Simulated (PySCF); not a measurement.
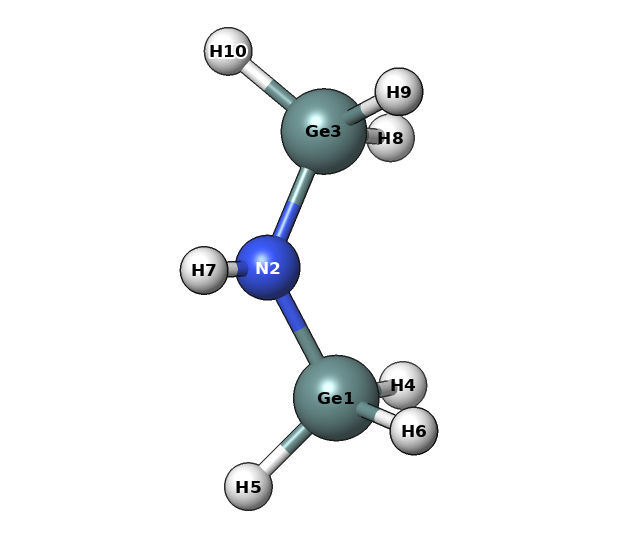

The geometry was computed by an optimisation with PBE0-D3(BJ)/def2-SVP. No frequency run is at hand to confirm it as a minimum. Method: delta-SCF UKS B3LYP, pcX-2 on the ionised atom, pcseg-1 elsewhere, spin-free X2C (PySCF 2.14.0).

Give the core-electron binding energies (to vacuum) of N2 1s.

| atom | level | binding energy (eV) |
| --- | --- | --- |
| N2 | 1s | 403.7 |

Time and hardware: the PySCF run behind this (10 atoms in its input) took 13 s of wall time on one thread of Arm Neoverse N1, with a peak memory of 0.43 GiB. The host was shared with other jobs.
